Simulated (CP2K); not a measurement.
# Core excitations of carboxyacetaldehyde at the O K edge

The O K edge of one free molecule of carboxyacetaldehyde (C₃H₄O₃), computed by linear-response time-dependent DFT in CP2K (PBE with 45 % exact exchange, aug-cc-pVDZ basis) at a relaxed geometry; the core level is corrected by the GW2X method. Each line is drawn as a Gaussian of 0.5 eV full width. Dashed lines mark the ionisation thresholds.

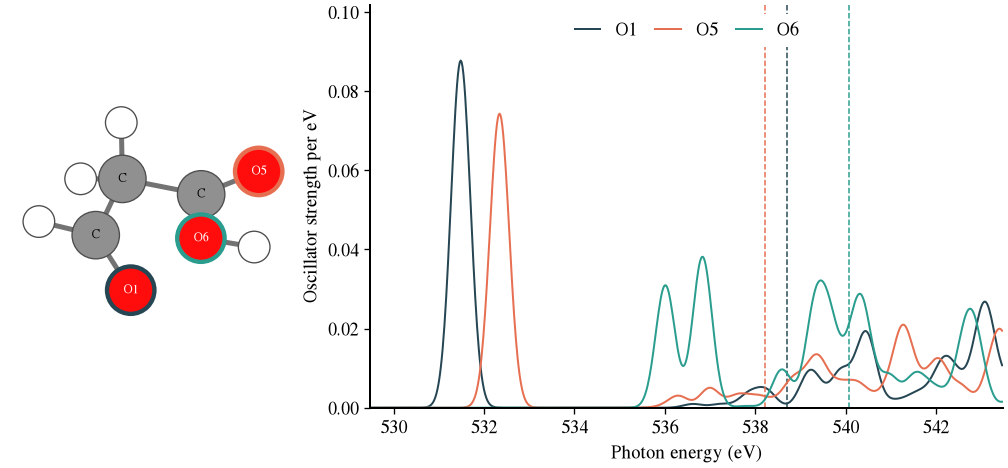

## Questions

1. Which O atom has its first maximum at the lowest photon energy?
2. How far apart are the first maxima of O1 and O6?

## Answers

1. O1 (bonded to C at 1.215 Å), at 531.5 eV.
2. 4.5 eV.

The level of O6 is the deepest: its ionisation energy, 540.1 eV, exceeds that of O5 by 1.9 eV. Vibrations and relativity are left out; lines and thresholds can be off by up to about 3 eV. Past the threshold the finite basis replaces the continuum by separate lines, which shouldn't be read one by one.

Run time: 30 s on 2 threads of Arm Neoverse V1, shared host (CP2K, core-level spectrum, PBEh(45%), all-electron, C3H4O3, 10 atoms, basis aug-cc-pVDZ).
